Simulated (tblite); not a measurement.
# Geometry relaxation, with input and output: GaCl₄ (charge −1)

System: GaCl₄, charge −1.
Method: GFN2-xTB geometry optimisation, gas phase (tblite 0.8.0).

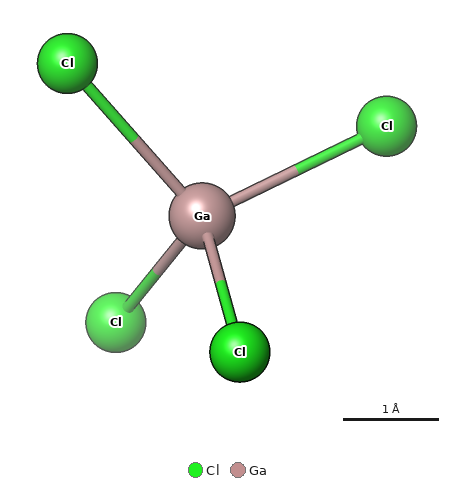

Figure 1. The input geometry (ball-and-stick view, seen at a tilt). Sticks mark near contacts.

The input:
```
{"job": {"kind": "relax", "xc": "GFN2-xTB", "basis": "xTB"}, "charge": -1, "multiplicity": 1}
Cl     1.508770    -1.581716    -0.728821
Ga     0.137460     0.085572    -0.085330
Cl    -1.512849     0.303679    -1.599646
Cl     1.281302     2.011742     0.044446
Cl    -0.726141    -0.403996     1.928887
```

The first line tells a small driver script what to run in tblite; the rest is the geometry in Å.

Machine: 1 CPU thread, shared host.

Command:
```bash
OMP_NUM_THREADS=1 python <driver script> task.json out
```

The program's output:
```
step      E/eV     max force
  0    -542.54303    0.695
  1    -542.56761    0.620
  2    -542.64819    0.168
  3    -542.65213    0.031
  4    -542.65225    0.012
  5    -542.65225    0.009
  6    -542.65228    0.009
  7    -542.65229    0.012
  8    -542.65230    0.018
  9    -542.65233    0.022
 10    -542.65237    0.020
 11    -542.65239    0.010
 12    -542.65240    0.002
```

Trajectory as extended XYZ (Å, eV, eV/Å), 13 frames, from step=0 to step=12:
```
5
Properties=species:S:1:pos:R:3:forces:R:3 step=0 energy=-542.54303
Cl    1.5088   -1.5817   -0.7288   -0.4180   0.5190   0.1990
Ga    0.1375    0.0856   -0.0853    0.0010  -0.0330  -0.0300
Cl   -1.5128    0.3037   -1.5996    0.4960  -0.0670   0.4670
Cl    1.2813    2.0117    0.0444   -0.3270  -0.5630  -0.0390
Cl   -0.7261   -0.4040    1.9289    0.2470   0.1440  -0.5960
5
Properties=species:S:1:pos:R:3:forces:R:3 step=1 energy=-542.56761
Cl    1.5028   -1.5743   -0.7260   -0.3720   0.4640   0.1780
Ga    0.1375    0.0851   -0.0858    0.0010  -0.0280  -0.0260
Cl   -1.5058    0.3027   -1.5930    0.4420  -0.0610   0.4170
Cl    1.2766    2.0037    0.0439   -0.2910  -0.5040  -0.0350
Cl   -0.7226   -0.4019    1.9204    0.2200   0.1290  -0.5330
5
Properties=species:S:1:pos:R:3:forces:R:3 step=2 energy=-542.64819
Cl    1.4531   -1.5124   -0.7022    0.1090  -0.1200  -0.0470
Ga    0.1375    0.0814   -0.0892    0.0000   0.0270   0.0240
Cl   -1.4467    0.2946   -1.5373   -0.1230   0.0140  -0.1000
Cl    1.2377    1.9364    0.0391    0.0730   0.1080   0.0060
Cl   -0.6932   -0.3847    1.8491   -0.0600  -0.0300   0.1180
5
Properties=species:S:1:pos:R:3:forces:R:3 step=3 energy=-542.65213
Cl    1.4631   -1.5247   -0.7070   -0.0050   0.0170   0.0050
Ga    0.1375    0.0823   -0.0884    0.0000   0.0090   0.0080
Cl   -1.4585    0.2962   -1.5483    0.0090  -0.0040   0.0200
Cl    1.2455    1.9495    0.0401   -0.0090  -0.0290  -0.0040
Cl   -0.6991   -0.3881    1.8631    0.0040   0.0060  -0.0290
5
Properties=species:S:1:pos:R:3:forces:R:3 step=4 energy=-542.65225
Cl    1.4619   -1.5230   -0.7063    0.0090   0.0010  -0.0010
Ga    0.1375    0.0824   -0.0883    0.0000   0.0090   0.0070
Cl   -1.4570    0.2960   -1.5467   -0.0080  -0.0010   0.0050
Cl    1.2444    1.9476    0.0399    0.0030  -0.0090  -0.0030
Cl   -0.6983   -0.3876    1.8610   -0.0050   0.0010  -0.0080
5
Properties=species:S:1:pos:R:3:forces:R:3 step=5 energy=-542.65225
Cl    1.4620   -1.5229   -0.7063    0.0090   0.0010  -0.0010
Ga    0.1375    0.0825   -0.0882    0.0000   0.0070   0.0050
Cl   -1.4570    0.2959   -1.5465   -0.0080  -0.0010   0.0040
Cl    1.2444    1.9473    0.0398    0.0050  -0.0060  -0.0020
Cl   -0.6984   -0.3876    1.8608   -0.0060   0.0000  -0.0060
5
Properties=species:S:1:pos:R:3:forces:R:3 step=6 energy=-542.65228
Cl    1.4626   -1.5226   -0.7063    0.0060   0.0040   0.0000
Ga    0.1376    0.0832   -0.0877    0.0000  -0.0040  -0.0040
Cl   -1.4575    0.2958   -1.5460   -0.0070  -0.0010   0.0040
Cl    1.2447    1.9464    0.0396    0.0090   0.0020  -0.0020
Cl   -0.6988   -0.3875    1.8599   -0.0090  -0.0010   0.0010
5
Properties=species:S:1:pos:R:3:forces:R:3 step=7 energy=-542.65229
Cl    1.4632   -1.5226   -0.7064    0.0030   0.0070   0.0010
Ga    0.1376    0.0834   -0.0875    0.0000  -0.0080  -0.0080
Cl   -1.4580    0.2957   -1.5457   -0.0040  -0.0010   0.0060
Cl    1.2450    1.9461    0.0395    0.0100   0.0040  -0.0010
Cl   -0.6992   -0.3875    1.8596   -0.0090  -0.0020   0.0030
5
Properties=species:S:1:pos:R:3:forces:R:3 step=8 energy=-542.65230
Cl    1.4642   -1.5223   -0.7065   -0.0010   0.0110   0.0030
Ga    0.1376    0.0838   -0.0873    0.0000  -0.0130  -0.0130
Cl   -1.4590    0.2956   -1.5452   -0.0010  -0.0020   0.0080
Cl    1.2459    1.9457    0.0392    0.0100   0.0050  -0.0010
Cl   -0.7002   -0.3875    1.8592   -0.0080  -0.0020   0.0030
5
Properties=species:S:1:pos:R:3:forces:R:3 step=9 energy=-542.65233
Cl    1.4657   -1.5216   -0.7065   -0.0060   0.0140   0.0040
Ga    0.1377    0.0840   -0.0872    0.0000  -0.0160  -0.0150
Cl   -1.4606    0.2953   -1.5441    0.0040  -0.0020   0.0090
Cl    1.2474    1.9451    0.0388    0.0080   0.0050  -0.0010
Cl   -0.7018   -0.3876    1.8585   -0.0060  -0.0010   0.0030
5
Properties=species:S:1:pos:R:3:forces:R:3 step=10 energy=-542.65237
Cl    1.4678   -1.5200   -0.7064   -0.0080   0.0130   0.0040
Ga    0.1378    0.0841   -0.0874    0.0000  -0.0150  -0.0130
Cl   -1.4626    0.2948   -1.5421    0.0070  -0.0010   0.0080
Cl    1.2498    1.9442    0.0380    0.0040   0.0030  -0.0010
Cl   -0.7043   -0.3877    1.8575   -0.0030   0.0000   0.0020
5
Properties=species:S:1:pos:R:3:forces:R:3 step=11 energy=-542.65239
Cl    1.4691   -1.5185   -0.7062   -0.0050   0.0070   0.0020
Ga    0.1379    0.0837   -0.0879    0.0000  -0.0080  -0.0060
Cl   -1.4639    0.2944   -1.5404    0.0050   0.0000   0.0040
Cl    1.2517    1.9435    0.0375    0.0010   0.0010   0.0000
Cl   -0.7062   -0.3878    1.8566    0.0000   0.0000   0.0010
5
Properties=species:S:1:pos:R:3:forces:R:3 step=12 energy=-542.65240
Cl    1.4691   -1.5179   -0.7061   -0.0010   0.0020   0.0000
Ga    0.1379    0.0833   -0.0883    0.0000  -0.0020  -0.0010
Cl   -1.4639    0.2943   -1.5399    0.0020   0.0000   0.0010
Cl    1.2519    1.9433    0.0374    0.0000  -0.0010  -0.0010
Cl   -0.7065   -0.3878    1.8564    0.0000   0.0000   0.0000
```

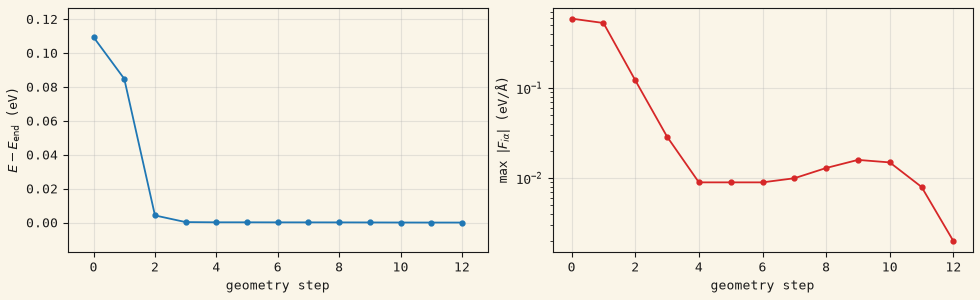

Figure 2. Progress of the relaxation, step by step (steps are counted from 0).

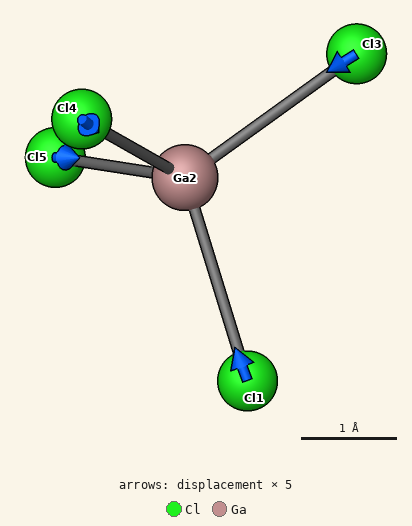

Figure 3. The starting structure with the displacements as blue arrows, magnified 5 times (ball-and-stick view, seen at a tilt). The two geometries are laid on each other by the best rigid fit. After 12 geometry steps the energy has fallen by 0.109 eV. Largest force component: 0.6 eV/Å at the start, 0.002 eV/Å at the end. The atom that moves furthest after the best rigid fit is Cl1 (0.078 Å). By element the largest moves are Cl 0.078 Å, Ga 0.004 Å. Among the contacts that change: Cl1–Ga2 2.253 → 2.172 Å, Ga2–Cl4 2.244 → 2.172 Å. (Atoms are counted from 1 in the order of the input.)

Summary:

```json
{"quantity": "outcome", "value": "converged"}
{"quantity": "total energy", "value": "−542.6524 eV"}
{"quantity": "peak memory", "value": "0.17 GiB"}
```

Run time: the GFN2-xTB geometry optimisation behind this (5 atoms in its input) needed 0.2 s (wall time) on one thread of Intel Xeon Platinum 8488C. The machine was shared with other jobs, which can slow a run.
